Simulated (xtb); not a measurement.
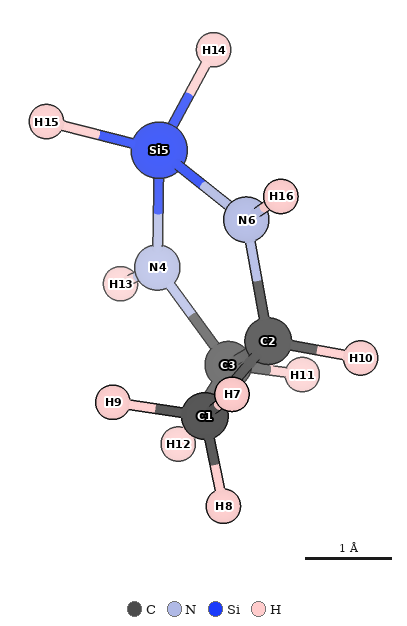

The structure as given in the input (ball-and-stick view, seen at an oblique angle; atoms are numbered from 1 in the order of the input). Bond lengths as drawn: C–C 1.53 to 1.54 Å, C–H 1.09 to 1.10 Å, C–N 1.47 Å, H–N 1.01 Å, H–Si 1.45 Å and N–Si 1.72 Å.

Frequency calculation, with input and output: C3H10N2Si (part 1 of 2)

C3H10N2Si, computed with GFN1-xTB (xtb 6.7.1).

The geometry was optimised with GFN1-xTB.

### Input file (geom.xyz)
```
16

C      0.224506    -1.879850     0.063712
C      0.746304    -0.446929     0.204669
C      0.583736     0.353473    -1.102437
N     -0.520489     1.310981    -0.915110
Si    -1.091459     1.475325     0.696320
N     -0.007297     0.261836     1.249705
H      0.308450    -2.402609     1.016931
H      0.804207    -2.421978    -0.684379
H     -0.823880    -1.871744    -0.235862
H      1.808588    -0.486930     0.489746
H      1.511502     0.889159    -1.342968
H      0.355764    -0.315363    -1.942061
H     -0.746479     1.772214    -1.782489
H     -0.825478     2.759695     1.308802
H     -2.496275     1.145791     0.819144
H      0.168291    -0.143071     2.156276
```

### File xtb.inp
```
$symmetry
   desy=0.05
$end
```

Launch command:
```bash
xtb geom.xyz --input xtb.inp --chrg 0 --hess --gfn 1 > xtb.out
```

### Output
```
* xtb version 6.7.1
   ID    Z sym.   atoms
    1    6 C      1-3
    2    7 N      4, 6
    3   14 Si     5
    4    1 H      7-16

           -------------------------------------------------
          |                Calculation Setup                |
           -------------------------------------------------

          program call               : xtb geom.xyz --input xtb.inp --chrg 0 --hess --gfn 1
          coordinate file            : geom.xyz
          omp threads                :                     1

           -------------------------------------------------
          |                 G F N 1 - x T B                 |
           -------------------------------------------------

      * Hamiltonian:
        H0-scaling (s, p, d)           1.850000    2.250000    2.000000
        zeta-weighting                 0.000000
      * Dispersion:
        s8                             2.400000
        a1                             0.630000
        a2                             5.000000
        s9                             0.000000
      * Repulsion:
        kExp                           1.500000
        rExp                           1.000000
      * Coulomb:
        alpha                          2.000000
        third order                    atomic
        anisotropic                    false
      * Halogen bond correction:
        rad-scale                      1.300000
        damping                        0.440000

          ...................................................
          :                      SETUP                      :
          :.................................................:
          :  # basis functions                  50          :
          :  # atomic orbitals                  49          :
          :  # shells                           33          :
          :  # electrons                        36          :
          :  # halogen bonds                     0          :
          :  max. iterations                   250          :
          :  Hamiltonian                  GFN1-xTB          :
          :  restarted?                      false          :
          :  GBSA solvation                  false          :
          :  PC potential                    false          :
          :  electronic temp.          300.0000000     K    :
          :  accuracy                    1.0000000          :
          :  -> integral cutoff          0.2500000E+02      :
          :  -> integral neglect         0.1000000E-07      :
          :  -> SCF convergence          0.1000000E-05 Eh   :
          :  -> wf. convergence          0.2000000E-04 e    :
          :  Broyden damping             0.4000000          :
          :  net charge                          0          :
          :  unpaired electrons                  0          :
          ...................................................

 iter      E             dE          RMSdq      gap      omega  full diag
   1    -20.2459612 -0.202460E+02  0.750E+00    5.10       0.0  T
   2    -20.2841364 -0.381752E-01  0.455E+00    5.82       1.0  T
   3    -20.2796431  0.449333E-02  0.724E-01    5.34       1.0  T
   4    -20.2862472 -0.660413E-02  0.173E-01    5.78       1.0  T
   5    -20.2866733 -0.426087E-03  0.252E-02    5.67       1.0  T
   6    -20.2866760 -0.268522E-05  0.639E-03    5.68       3.9  T
   7    -20.2866761 -0.145486E-06  0.142E-03    5.68      17.6  T
   8    -20.2866761 -0.401176E-08  0.283E-04    5.68      88.3  T
   9    -20.2866761 -0.485784E-09  0.598E-05    5.68     417.9  T
  10    -20.2866761 -0.104947E-10  0.153E-05    5.68    1632.0  T

   *** convergence criteria satisfied after 10 iterations ***

         #    Occupation            Energy/Eh            Energy/eV
      -------------------------------------------------------------
         1        2.0000           -0.7368804             -20.0515
       ...           ...                  ...                  ...
        12        2.0000           -0.4863165             -13.2333
        13        2.0000           -0.4766254             -12.9696
        14        2.0000           -0.4636019             -12.6153
        15        2.0000           -0.4546521             -12.3717
        16        2.0000           -0.4521142             -12.3027
        17        2.0000           -0.3906182             -10.6293
        18        2.0000           -0.3822254             -10.4009 (HOMO)
        19                         -0.1735723              -4.7231 (LUMO)
        20                         -0.1394075              -3.7935
        21                         -0.1157979              -3.1510
        22                         -0.1036791              -2.8213
        23                         -0.0948023              -2.5797
       ...                                ...                  ...
        49                          1.5325018              41.7015
      -------------------------------------------------------------
                  HL-Gap            0.2086531 Eh            5.6777 eV
             Fermi-level           -0.2778988 Eh           -7.5620 eV

 SCC (total)                   0 d,  0 h,  0 min,  0.066 sec
 SCC setup                      ...        0 min,  0.000 sec (  0.349%)
 Dispersion                     ...        0 min,  0.000 sec (  0.206%)
 classical contributions        ...        0 min,  0.000 sec (  0.080%)
 integral evaluation            ...        0 min,  0.010 sec ( 15.015%)
 iterations                     ...        0 min,  0.011 sec ( 16.111%)
 molecular gradient             ...        0 min,  0.045 sec ( 67.558%)
 printout                       ...        0 min,  0.000 sec (  0.633%)

         :::::::::::::::::::::::::::::::::::::::::::::::::::::
         ::                     SUMMARY                     ::
         :::::::::::::::::::::::::::::::::::::::::::::::::::::
         :: total energy             -20.066153327792 Eh    ::
         :: gradient norm              0.000073228510 Eh/a0 ::
         :: HOMO-LUMO gap              5.677739048973 eV    ::
         ::.................................................::
         :: SCC energy               -20.286676133529 Eh    ::
         :: -> electrostatic           0.035644098157 Eh    ::
         :: repulsion energy           0.227050811407 Eh    ::
         :: dispersion energy         -0.006528005670 Eh    ::
         :: halogen bond corr.         0.000000000000 Eh    ::
         :: add. restraining           0.000000000000 Eh    ::
         :: total charge               0.000000000000 e     ::
         :::::::::::::::::::::::::::::::::::::::::::::::::::::

           -------------------------------------------------
          |                Numerical Hessian                |
           -------------------------------------------------
step length          :   0.00500
SCC accuracy         :   0.30000
Hessian scale factor :   1.00000
frozen atoms in %    :   0.00000    0
RMS gradient         :   0.00007
estimated CPU  time      0.06 min

writing file <hessian>.

 projected vibrational frequencies (cm⁻¹)
eigval :       -0.00    -0.00    -0.00     0.00     0.00     0.00
eigval :       63.61   140.53   207.40   343.80   395.98   459.52
eigval :      470.53   499.73   512.36   588.29   610.82   730.80
eigval :      796.08   802.43   863.43   927.90   935.03   971.99
eigval :     1023.06  1070.31  1110.98  1143.32  1176.13  1209.33
eigval :     1231.36  1315.70  1337.67  1365.12  1382.55  1471.92
eigval :     1478.14  1485.13  2203.42  2236.99  2951.48  2972.71
eigval :     2982.40  3028.36  3073.53  3075.77  3495.55  3499.82
           -------------------------------------------------
          |                Property Printout                |
           -------------------------------------------------

    * Orbital Energies and Occupations

         #    Occupation            Energy/Eh            Energy/eV
      -------------------------------------------------------------
         1        2.0000           -0.7368805             -20.0515
       ...           ...                  ...                  ...
         6        2.0000           -0.5862811             -15.9535
         7        2.0000           -0.5575606             -15.1720
         8        2.0000           -0.5423653             -14.7585
         9        2.0000           -0.5214271             -14.1888
        10        2.0000           -0.5132859             -13.9672
        11        2.0000           -0.4970986             -13.5267
        12        2.0000           -0.4863164             -13.2333
        13        2.0000           -0.4766253             -12.9696
        14        2.0000           -0.4636020             -12.6153
        15        2.0000           -0.4546521             -12.3717
        16        2.0000           -0.4521143             -12.3027
        17        2.0000           -0.3906183             -10.6293
        18        2.0000           -0.3822254             -10.4009 (HOMO)
        19                         -0.1735725              -4.7231 (LUMO)
        20                         -0.1394076              -3.7935
        21                         -0.1157978              -3.1510
        22                         -0.1036790              -2.8212
        23                         -0.0948023              -2.5797
        24                         -0.0933402              -2.5399
        25                         -0.0600854              -1.6350
        26                         -0.0562251              -1.5300
        27                         -0.0482828              -1.3138
        28                         -0.0408116              -1.1105
        29                         -0.0395188              -1.0754
       ...                                ...                  ...
        49                          1.5325017              41.7015
      -------------------------------------------------------------
                  HL-Gap            0.2086530 Eh            5.6777 eV
             Fermi-level           -0.2778989 Eh           -7.5620 eV

  Mulliken/CM5 charges         n(s)   n(p)   n(d)
     1C    -0.10475 -0.24817   1.017  3.087  0.000
     2C     0.12770  0.12376   1.036  2.836  0.000
     3C     0.09055  0.05081   1.012  2.897  0.000
     4N    -0.41501 -0.72982   1.432  3.983  0.000
     5Si    0.34281  0.22209   1.118  1.711  0.828
     6N    -0.41745 -0.73148   1.435  3.983  0.000
     7H     0.02865  0.08290   0.971  0.000  0.000
     8H     0.02341  0.07576   0.977  0.000  0.000
     9H     0.03727  0.09298   0.963  0.000  0.000
    10H     0.00849  0.07515   0.992  0.000  0.000
    11H     0.01245  0.07637   0.988  0.000  0.000
    12H     0.01132  0.07591   0.989  0.000  0.000
    13H     0.19986  0.39541   0.800  0.000  0.000
    14H    -0.07217  0.02157   1.072  0.000  0.000
    15H    -0.07280  0.02077   1.073  0.000  0.000
    16H     0.19966  0.39599   0.800  0.000  0.000

Wiberg/Mayer (AO) data.
largest (>0.10) Wiberg bond orders for each atom

 ---------------------------------------------------------------------------
     #   Z sym  total        # sym  WBO       # sym  WBO       # sym  WBO
```

The xtb run behind this (16 atoms in its input) took 4.4 s of wall time on one thread of Intel Xeon at 2.5 GHz (Skylake/Cascade Lake). The host was shared, so the time is rough.
